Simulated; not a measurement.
# B on Pd(111): change of the work function, part 2 of 4

Wanted: Δφ(θ) for B/Pd(111), starting from the fcc site.

Plane-wave DFT, PBE, built-in PAW.

So far, work function, upper face (eV): step 2 (the clean slab) 5.27.

## (3) Adsorbate added, k-mesh 4×4×1, coverage 0.111 ML

System of this step: BPd36 (B/Pd(111)). The cell holds 37 atoms: 36 Pd and 1 B. Its edges and angles: a = 8.252 Å, b = 8.252 Å, c = 26.503 Å, α = 90.0°, β = 90.0°, γ = 60.0°. Vacuum lies along c.

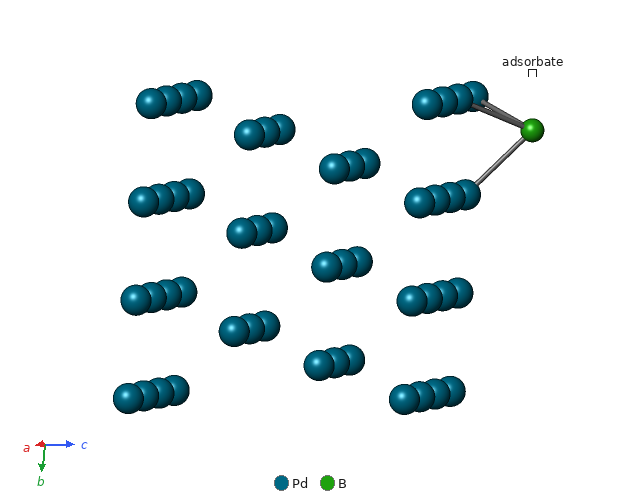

The cell of this step (palladium blue, boron green). Bonds to atoms that aren't drawn are left out. Some periodic images of atoms are drawn too.

The clean slab as it ended is repeated in the plane and the adsorbate is set on one face; the cell's size fixes the coverage, and the k-mesh shrinks with it to keep the sampling density about even. Adsorbate and upper layers relax, since the dipole depends on the height.

input.yaml

```yaml
crystal:
  lattice:
    - [8.2519361365, 0.0, 0.0]
    - [4.1259680682, 7.1463863246, 0.0]
    - [0.0, 0.0, 26.5030578814]
  atoms:
    - { symbol: Pd, position: [0.0, 0.0, 0.3395834564] }
    - { symbol: Pd, position: [0.1111111111, 0.1111111111, 0.4243243402] }
    - { symbol: Pd, position: [0.2222222222, 0.2222222222, 0.5108800972] }
    - { symbol: Pd, position: [0.0, 0.0, 0.5978034842] }
    - { symbol: Pd, position: [0.0, 0.3333333333, 0.3395834564] }
    - { symbol: Pd, position: [0.1111111111, 0.4444444444, 0.4243243402] }
    - { symbol: Pd, position: [0.2222222222, 0.5555555556, 0.5108800972] }
    - { symbol: Pd, position: [0.0, 0.3333333333, 0.5978034842] }
    - { symbol: Pd, position: [0.0, 0.6666666667, 0.3395834564] }
    - { symbol: Pd, position: [0.1111111111, 0.7777777778, 0.4243243402] }
    - { symbol: Pd, position: [0.2222222222, 0.8888888889, 0.5108800972] }
    - { symbol: Pd, position: [0.0, 0.6666666667, 0.5978034842] }
    - { symbol: Pd, position: [0.3333333333, 0.0, 0.3395834564] }
    - { symbol: Pd, position: [0.4444444444, 0.1111111111, 0.4243243402] }
    - { symbol: Pd, position: [0.5555555556, 0.2222222222, 0.5108800972] }
    - { symbol: Pd, position: [0.3333333333, 0.0, 0.5978034842] }
    - { symbol: Pd, position: [0.3333333333, 0.3333333333, 0.3395834564] }
    - { symbol: Pd, position: [0.4444444444, 0.4444444444, 0.4243243402] }
    - { symbol: Pd, position: [0.5555555556, 0.5555555556, 0.5108800972] }
    - { symbol: Pd, position: [0.3333333333, 0.3333333333, 0.5978034842] }
    - { symbol: Pd, position: [0.3333333333, 0.6666666667, 0.3395834564] }
    - { symbol: Pd, position: [0.4444444444, 0.7777777778, 0.4243243402] }
    - { symbol: Pd, position: [0.5555555556, 0.8888888889, 0.5108800972] }
    - { symbol: Pd, position: [0.3333333333, 0.6666666667, 0.5978034842] }
    - { symbol: Pd, position: [0.6666666667, 0.0, 0.3395834564] }
    - { symbol: Pd, position: [0.7777777778, 0.1111111111, 0.4243243402] }
    - { symbol: Pd, position: [0.8888888889, 0.2222222222, 0.5108800972] }
    - { symbol: Pd, position: [0.6666666667, 0.0, 0.5978034842] }
    - { symbol: Pd, position: [0.6666666667, 0.3333333333, 0.3395834564] }
    - { symbol: Pd, position: [0.7777777778, 0.4444444444, 0.4243243402] }
    - { symbol: Pd, position: [0.8888888889, 0.5555555556, 0.5108800972] }
    - { symbol: Pd, position: [0.6666666667, 0.3333333333, 0.5978034842] }
    - { symbol: Pd, position: [0.6666666667, 0.6666666667, 0.3395834564] }
    - { symbol: Pd, position: [0.7777777778, 0.7777777778, 0.4243243402] }
    - { symbol: Pd, position: [0.8888888889, 0.8888888889, 0.5108800972] }
    - { symbol: Pd, position: [0.6666666667, 0.6666666667, 0.5978034842] }
    - { symbol: B, position: [0.1111111111, 0.1111111111, 0.6604165436] }
kpoints:
  mp_grid: { grid: [4, 4, 1] }
hamiltonian:
  xc: pbe
scf:
  occupations: { method: fermi_dirac, width: 0.1 }
  convergence: { dr2_threshold: 1.0e-08 }
efield:
  axis: 3
  dipole_correction: true
  ramp_position: 0.97
  ramp_width: 0.06
relax:
  f_tol: 0.02
  max_steps: 60
  constraints:
    - { sites: [0, 1, 4, 5, 8, 9, 12, 13, 16, 17, 20, 21, 24, 25, 28, 29, 32, 33] }
output:
  write_potential: true
  write_density: true
  volumetric_format: npy
```

Command:

```console
$ dft run input.yaml --threads 4 --pin off --max-ram 16384MiB --backend cpu --events-out ev --progress --plain --runs-dir out
```

Numbers of over 12 decimals in the logs are rounded to 6 here.

The program printed:

```text
[...]
Crystal: 37 atoms, lattice volume = 1562.926 Å³
Basis set: ecut = 420 eV, 30575 PW (Γ), exchange–correlation on 120×120×360 points (8 copies of the dense FFT grid, shifted against one another)
Bands: 391, of which v1, the nominal top of the filled ones, is band 326 counted from 1 (325 counted from 0)
Symmetry: 6 space group operations
[...]
k-points: 4 of 16 (time reversal used)
[...]
SCF iter   1: F=—  HF=-251168.806131 eV  |F-HF|=—  |Δ(HF+E_count)|=         —  Δρ=1.04e-2  dr2=1.31e1  ethr=1.77e-3  p=-0.081 e·Å  D=-9.43e-3 V/Å  ΔV_dip=0.25 eV  dr2_dipole=8.53e-1  V_vac-E_F(+/−)=5.20/4.95 eV  ⟨swp⟩=7.2  Hψ=6641  notcnv=0  defer=93
[...]
SCF iter  14: F=-251168.482818 eV  HF=-251168.482818 eV  |F-HF|=6.00e-8  |Δ(HF+E_count)|=   1.23e-8  Δρ=4.18e-7  dr2=8.07e-9  ethr=1.54e-12  p=-0.051 e·Å  D=-5.94e-3 V/Å  ΔV_dip=0.16 eV  dr2_dipole=8.22e-12  V_vac-E_F(+/−)=5.41/5.25 eV  ⟨swp⟩=6.5  Hψ=9445  notcnv=0
SCF 1 converged in 14 iterations: F = -251168.482818 eV  dr2 = 8.07e-9
[...]
relax step   1: F+E_penalty+E_count = -251168.48281846 eV  Δ(F+E_penalty+E_count) = +0.000e0 eV  max|allowed force component| = 3.471e0 eV/Å  Δτ_max = 0.0000 Å  (14 SCF iters, accepted)
[...]
SCF iter  13: F=-251169.330515 eV  HF=-251169.330515 eV  |F-HF|=3.02e-8  |Δ(HF+E_count)|=   4.37e-8  Δρ=3.41e-7  dr2=4.45e-9  ethr=1.54e-12  p=-0.042 e·Å  D=-4.90e-3 V/Å  ΔV_dip=0.13 eV  dr2_dipole=4.04e-11  V_vac-E_F(+/−)=5.38/5.25 eV  ⟨swp⟩=8.0  Hψ=9238  notcnv=0
SCF 2 converged in 13 iterations: F = -251169.330515 eV  dr2 = 4.45e-9
relax step   2: F+E_penalty+E_count = -251169.33051484 eV  Δ(F+E_penalty+E_count) = -8.477e-1 eV  max|allowed force component| = 2.574e0 eV/Å  Δτ_max = 0.1949 Å  (13 SCF iters, accepted)
SCF iter   1: F=—  HF=-251169.779251 eV  |F-HF|=—  |Δ(HF+E_count)|=         —  Δρ=3.52e-3  dr2=2.32e-1  ethr=3.64e-4  p=-0.042 e·Å  D=-4.90e-3 V/Å  ΔV_dip=0.13 eV  dr2_dipole=4.70e-3  V_vac-E_F(+/−)=5.38/5.25 eV  ⟨swp⟩=5.2  Hψ=5140  notcnv=0  defer=145
[...]
SCF iter  13: F=-251169.722962 eV  HF=-251169.722962 eV  |F-HF|=3.16e-8  |Δ(HF+E_count)|=   3.14e-8  Δρ=4.40e-7  dr2=5.64e-9  ethr=1.54e-12  p=-0.031 e·Å  D=-3.60e-3 V/Å  ΔV_dip=0.10 eV  dr2_dipole=1.76e-10  V_vac-E_F(+/−)=5.34/5.25 eV  ⟨swp⟩=7.0  Hψ=9736  notcnv=0
SCF 3 converged in 13 iterations: F = -251169.722962 eV  dr2 = 5.64e-9
relax step   3: F+E_penalty+E_count = -251169.72296206 eV  Δ(F+E_penalty+E_count) = -3.924e-1 eV  max|allowed force component| = 5.921e-1 eV/Å  Δτ_max = 0.1949 Å  (13 SCF iters, accepted)
[...]
relax step   4: F+E_penalty+E_count = -251169.82339250 eV  Δ(F+E_penalty+E_count) = -1.004e-1 eV  max|allowed force component| = 2.416e-1 eV/Å  Δτ_max = 0.1477 Å  (13 SCF iters, accepted)
SCF iter   1: F=—  HF=-251169.833455 eV  |F-HF|=—  |Δ(HF+E_count)|=         —  Δρ=1.18e-3  dr2=2.90e-2  ethr=3.00e-5  p=-0.027 e·Å  D=-3.08e-3 V/Å  ΔV_dip=0.08 eV  dr2_dipole=2.45e-3  V_vac-E_F(+/−)=5.33/5.25 eV  ⟨swp⟩=4.0  Hψ=4129  notcnv=0  defer=145
[...]
SCF iter  11: F=-251169.829696 eV  HF=-251169.829696 eV  |F-HF|=1.53e-8  |Δ(HF+E_count)|=   4.52e-8  Δρ=3.67e-7  dr2=5.30e-9  ethr=1.54e-12  p=-0.025 e·Å  D=-2.94e-3 V/Å  ΔV_dip=0.08 eV  dr2_dipole=5.50e-12  V_vac-E_F(+/−)=5.33/5.25 eV  ⟨swp⟩=8.0  Hψ=8829  notcnv=0
SCF 5 converged in 11 iterations: F = -251169.829696 eV  dr2 = 5.30e-9
relax step   5: F+E_penalty+E_count = -251169.82969647 eV  Δ(F+E_penalty+E_count) = -6.304e-3 eV  max|allowed force component| = 1.996e-2 eV/Å  Δτ_max = 0.0494 Å  (11 SCF iters, accepted)
NSCF: frozen V_eff on 4 k-points
[...]
WARN: The output density's exchange-correlation potential varies sharply where the density is thin. Do not read a vacuum level from v_tot or v_xc, or from such a field of the output density. On a cell that repeats whose density bears no net charge and no dipole along the vacuum's axis use v_es (v_loc + v_h of the components); under efield.dipole_correction with no amplitude use v_es + v_field, which holds any externa [...]
SCF converged after 11 iterations
Free energy (F): -251169.829696 eV
[...]
Internal energy: -251167.529759 eV  (E = F + TS)
E sigma→0 (E₀):  -251168.679728 eV
Entropy (-TS):   -2.299937 eV (-62.160 meV/atom)
Fermi energy:    3.310899 eV
Dipole field:    D = -0.002938 V/Å  (p = -0.025374 e·Å, saw-weighted, corrected)
Work function:   Φ+ = 5.3256 eV   Φ− = 5.2477 eV
[...]
--- Forces (eV/Å), atoms counted from 1 ---
  atom   1  Pd     0.00001653     0.00000955    -0.30972766
  atom   2  Pd     0.00000000     0.00000000     0.45093736
  atom   3  Pd     0.01443868     0.00833617    -0.00642205
  atom   4  Pd    -0.01728923    -0.00998194    -0.00496730
  atom   5  Pd     0.00000000    -0.00001909    -0.30972766
  atom   6  Pd    -0.02614135    -0.00893449     0.31699103
  atom   7  Pd     0.00481051    -0.00277735     0.01733158
  atom   8  Pd    -0.00000000     0.01996388    -0.00496730
  atom   9  Pd     0.01669551    -0.00963916    -0.30909176
  atom  10  Pd    -0.00533319     0.02710632     0.31699103
  atom  11  Pd     0.00000000    -0.01667235    -0.00642205
  atom  12  Pd    -0.00419102     0.00241969    -0.01205787
  atom  13  Pd    -0.00001653     0.00000955    -0.30972766
  atom  14  Pd    -0.02080817    -0.01817183     0.31699103
  atom  15  Pd    -0.00000000     0.00555469     0.01733158
  atom  16  Pd     0.01728923    -0.00998194    -0.00496730
  atom  17  Pd     0.00481744     0.00278135    -0.32005018
  atom  18  Pd     0.00000000     0.00000000     0.29966465
  atom  19  Pd    -0.00481051    -0.00277735     0.01733158
  atom  20  Pd     0.01181284     0.00682015    -0.00770688
  atom  21  Pd     0.00000000    -0.00556270    -0.32005018
  atom  22  Pd     0.00533319     0.02710632     0.31699103
  atom  23  Pd     0.01005644    -0.00580609     0.01035629
  atom  24  Pd     0.00000000    -0.01364029    -0.00770688
  atom  25  Pd    -0.00000000     0.01927831    -0.30909176
  atom  26  Pd     0.02080817    -0.01817183     0.31699103
  atom  27  Pd    -0.01443868     0.00833617    -0.00642205
  atom  28  Pd     0.00000000    -0.00483937    -0.01205787
  atom  29  Pd    -0.00481744     0.00278135    -0.32005018
  atom  30  Pd     0.02614135    -0.00893449     0.31699103
  atom  31  Pd    -0.00000000     0.01161218     0.01035629
  atom  32  Pd    -0.01181284     0.00682015    -0.00770688
  atom  33  Pd    -0.01669551    -0.00963916    -0.30909176
  atom  34  Pd     0.00000000     0.00000000     0.16192596
  atom  35  Pd    -0.01005644    -0.00580609     0.01035629
  atom  36  Pd     0.00419102     0.00241969    -0.01205787
  atom  37  B     -0.00000000    -0.00000000     0.01252151
  max |Σ_I F_I| component: 1.18e-5 eV/Å
--- Band table (eV) ---
  k-point 0: bands = [... 322 lower, 3.0370, 3.0370, 3.0697, 3.0699, 3.0814, 3.0814, 3.1277, 3.1277, ... 61 higher]
  k-point 1: bands = [... 322 lower, 3.1679, 3.1752, 3.1925, 3.2373, 3.2835, 3.2918, 3.3049, 3.3253, ... 61 higher]
  k-point 2: bands = [... 322 lower, 3.2676, 3.2698, 3.2843, 3.3772, 3.3898, 3.4237, 3.4514, 3.4622, ... 61 higher]
  k-point 3: bands = [... 322 lower, 3.2521, 3.2856, 3.2986, 3.3259, 3.3416, 3.3613, 3.4553, 3.4569, ... 61 higher]
--- Relaxed structure (5 steps of the walk, 5 accepted, 0 SCFs on fresh bases) ---
  F+E_penalty+E_count = -251169.82969647 eV   max|allowed force component| = 1.996e-2 eV/Å
  atoms:
    - { symbol: Pd, position: [1.1111113280699722e-11, 1.1111113280699722e-11, 0.3395834564] }
    - { symbol: Pd, position: [0.111111, 0.111111, 0.424324] }
    - { symbol: Pd, position: [0.221971, 0.221971, 0.511503] }
    - { symbol: Pd, position: [-0.00544225, -0.00544225, 0.601269] }
    - { symbol: Pd, position: [1.1111112030448567e-11, 0.333333, 0.3395834564] }
    - { symbol: Pd, position: [0.111111, 0.444444, 0.424324] }
    - { symbol: Pd, position: [0.222166, 0.555584, 0.510801] }
    - { symbol: Pd, position: [-0.00544225, 0.344218, 0.601269] }
    - { symbol: Pd, position: [-2.2222168549745902e-11, 0.666667, 0.3395834564] }
    - { symbol: Pd, position: [0.111111, 0.777778, 0.424324] }
    - { symbol: Pd, position: [0.221971, 0.889391, 0.511503] }
    - { symbol: Pd, position: [0.000625147, 0.666354, 0.598193] }
    - { symbol: Pd, position: [0.333333, 1.1111113280699722e-11, 0.3395834564] }
    - { symbol: Pd, position: [0.444444, 0.111111, 0.424324] }
    - { symbol: Pd, position: [0.555584, 0.222166, 0.510801] }
    - { symbol: Pd, position: [0.344218, -0.00544225, 0.601269] }
    - { symbol: Pd, position: [0.333333, 0.333333, 0.3395834564] }
    - { symbol: Pd, position: [0.444444, 0.444444, 0.424324] }
    - { symbol: Pd, position: [0.555584, 0.555584, 0.510801] }
    - { symbol: Pd, position: [0.334409, 0.334409, 0.597931] }
    - { symbol: Pd, position: [0.333333, 0.666667, 0.3395834564] }
    - { symbol: Pd, position: [0.444444, 0.777778, 0.424324] }
    - { symbol: Pd, position: [0.554945, 0.889194, 0.511167] }
    - { symbol: Pd, position: [0.334409, 0.664516, 0.597931] }
    - { symbol: Pd, position: [0.666667, -2.2222204306928902e-11, 0.3395834564] }
    - { symbol: Pd, position: [0.777778, 0.111111, 0.424324] }
    - { symbol: Pd, position: [0.889391, 0.221971, 0.511503] }
    - { symbol: Pd, position: [0.666354, 0.000625147, 0.598193] }
    - { symbol: Pd, position: [0.666667, 0.333333, 0.3395834564] }
    - { symbol: Pd, position: [0.777778, 0.444444, 0.424324] }
    - { symbol: Pd, position: [0.889194, 0.554945, 0.511167] }
    - { symbol: Pd, position: [0.664516, 0.334409, 0.597931] }
    - { symbol: Pd, position: [0.666667, 0.666667, 0.3395834564] }
    - { symbol: Pd, position: [0.777778, 0.777778, 0.424324] }
    - { symbol: Pd, position: [0.889194, 0.889194, 0.511167] }
    - { symbol: Pd, position: [0.666354, 0.666354, 0.598193] }
    - { symbol: B, position: [0.111111, 0.111111, 0.638272] }
```

It took 13 min on 4 threads of Arm Neoverse V1, shared host; peak memory 10 GiB.

Step by step:

| step | energy less that of the first step (eV) | largest force component (eV/Å) |
| --- | --- | --- |
| 1 | 0.0000 | 3.4707 |
| 2 | -0.8477 | 2.5743 |
| 3 | -1.2401 | 0.5921 |
| 4 | -1.3406 | 0.2416 |
| 5 | -1.3469 | 0.0200 |

The run keeps the 6 symmetry operations that it works with, so distortions that break them were not tested.

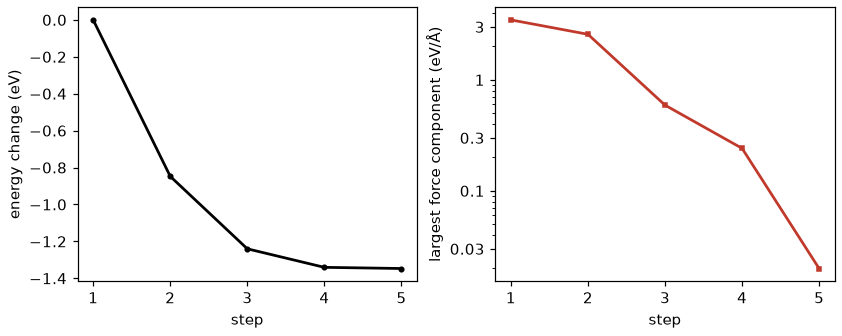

Energy and largest force along the relaxation.

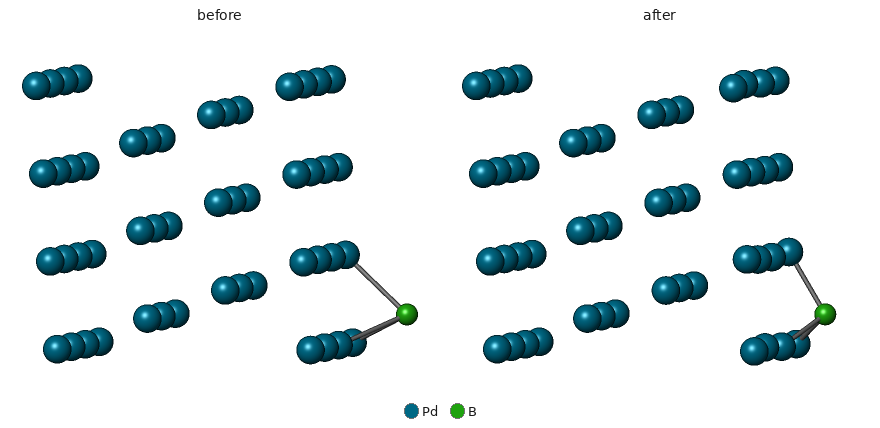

The structure before and after the relaxation, drawn at the same scale. Bonds to atoms that aren't drawn are left out.

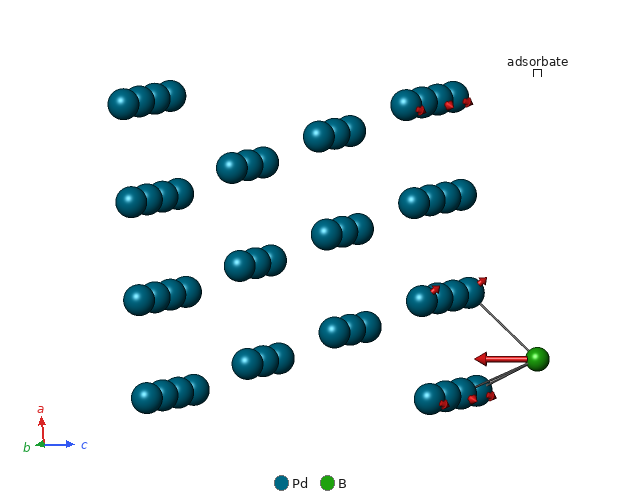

Displacements in the relaxation, exaggerated; the longest in the cell stands for 0.59 Å. Bonds to atoms that aren't drawn are left out. Some periodic images of atoms are drawn too.

The atoms that moved most (Å):

| atom | dx | dy | dz | length |
| --- | --- | --- | --- | --- |
| B37 | 0.000 | 0.000 | -0.587 | 0.587 |
| Pd8 | 0.000 | 0.078 | 0.092 | 0.120 |
| Pd4 | -0.067 | -0.039 | 0.092 | 0.120 |
| Pd16 | 0.067 | -0.039 | 0.092 | 0.120 |
| Pd11 | 0.000 | 0.004 | 0.017 | 0.017 |
| Pd27 | 0.003 | -0.002 | 0.017 | 0.017 |
| Pd3 | -0.003 | -0.002 | 0.017 | 0.017 |
| Pd20 | 0.013 | 0.008 | 0.003 | 0.016 |

The relaxed structure:

```cif
data_structure
_symmetry_space_group_name_H-M 'P 1'
_symmetry_Int_Tables_number 1
_cell_length_a 8.2519
_cell_length_b 8.2519
_cell_length_c 26.5031
_cell_angle_alpha 90.000
_cell_angle_beta 90.000
_cell_angle_gamma 60.000
_cell_volume 1562.93
loop_
_atom_site_label
_atom_site_type_symbol
_atom_site_fract_x
_atom_site_fract_y
_atom_site_fract_z
_atom_site_occupancy
Pd1 Pd 0.00000 0.00000 0.33958 1
Pd2 Pd 0.11111 0.11111 0.42432 1
Pd3 Pd 0.22197 0.22197 0.51150 1
Pd4 Pd 0.99456 0.99456 0.60127 1
Pd5 Pd 0.00000 0.33333 0.33958 1
Pd6 Pd 0.11111 0.44444 0.42432 1
Pd7 Pd 0.22217 0.55558 0.51080 1
Pd8 Pd 0.99456 0.34422 0.60127 1
Pd9 Pd 0.00000 0.66667 0.33958 1
Pd10 Pd 0.11111 0.77778 0.42432 1
Pd11 Pd 0.22197 0.88939 0.51150 1
Pd12 Pd 0.00063 0.66635 0.59819 1
Pd13 Pd 0.33333 0.00000 0.33958 1
Pd14 Pd 0.44444 0.11111 0.42432 1
Pd15 Pd 0.55558 0.22217 0.51080 1
Pd16 Pd 0.34422 0.99456 0.60127 1
Pd17 Pd 0.33333 0.33333 0.33958 1
Pd18 Pd 0.44444 0.44444 0.42432 1
Pd19 Pd 0.55558 0.55558 0.51080 1
Pd20 Pd 0.33441 0.33441 0.59793 1
Pd21 Pd 0.33333 0.66667 0.33958 1
Pd22 Pd 0.44444 0.77778 0.42432 1
Pd23 Pd 0.55494 0.88919 0.51117 1
Pd24 Pd 0.33441 0.66452 0.59793 1
Pd25 Pd 0.66667 0.00000 0.33958 1
Pd26 Pd 0.77778 0.11111 0.42432 1
Pd27 Pd 0.88939 0.22197 0.51150 1
Pd28 Pd 0.66635 0.00063 0.59819 1
Pd29 Pd 0.66667 0.33333 0.33958 1
Pd30 Pd 0.77778 0.44444 0.42432 1
Pd31 Pd 0.88919 0.55494 0.51117 1
Pd32 Pd 0.66452 0.33441 0.59793 1
Pd33 Pd 0.66667 0.66667 0.33958 1
Pd34 Pd 0.77778 0.77778 0.42432 1
Pd35 Pd 0.88919 0.88919 0.51117 1
Pd36 Pd 0.66635 0.66635 0.59819 1
B37 B 0.11111 0.11111 0.63827 1
```

Numbers from this step:

- energy at zero smearing: -251168.6797 eV
- work function, upper face: 5.326 eV
- work function, lower face: 5.248 eV
- dipole along the normal: -0.02537 e·Å
- step between the vacuum levels: 0.07786 eV

Running mean over 2.246 Å of the planar mean; the ramp of the sawtooth is left out. Electron's electrostatic potential energy less the Fermi level against z:

| z (Å) | electron's electrostatic potential energy less the Fermi level (eV) |
| --- | --- |
| 4 | 5.25 |
| 6 | 5.19 |
| 8 | -3.10 |
| 10 | -8.48 |
| 12 | -8.18 |
| 14 | -8.23 |
| 16 | -8.58 |
| 18 | 4.32 |
| 20 | 5.32 |
| 22 | 5.33 |

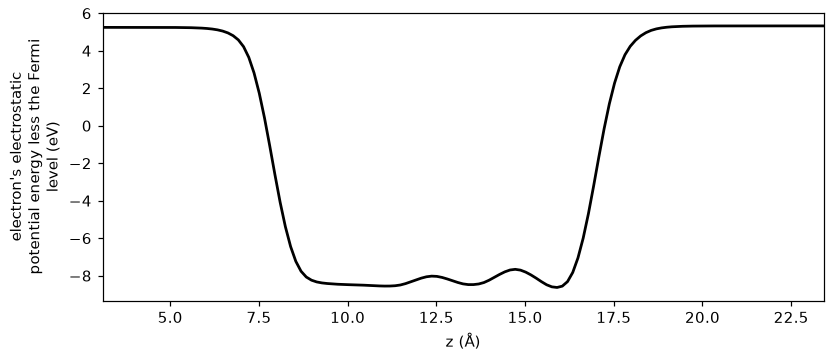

Electron's electrostatic potential energy less the Fermi level, plotted against z.

The relaxation took 5 steps and lowered the energy by 1.3 eV; the largest force on the free atoms ends at 0.020 eV/Å.

The covered face has 5.33 eV, +0.06 eV against the clean one; the bare back face has moved by -0.00 eV, a measure of how thin the slab is.

[end of part 2 of 4]

[Logs are printed without paths, hosts, clocks, repeated set-up lines and the standing remarks that a program may print on its own settings, such as how far it seeks lower states.]

[Hosts, paths, dates, database ids (printed as entryN), source tags and the programs' standing remarks are cut or masked in the printed files.]

[Maps of the electrostatic potential energy from the program leave out the sawtooth potential of an applied field or a dipole correction, so their vacuum need not be flat; planar profiles and work functions include it.]
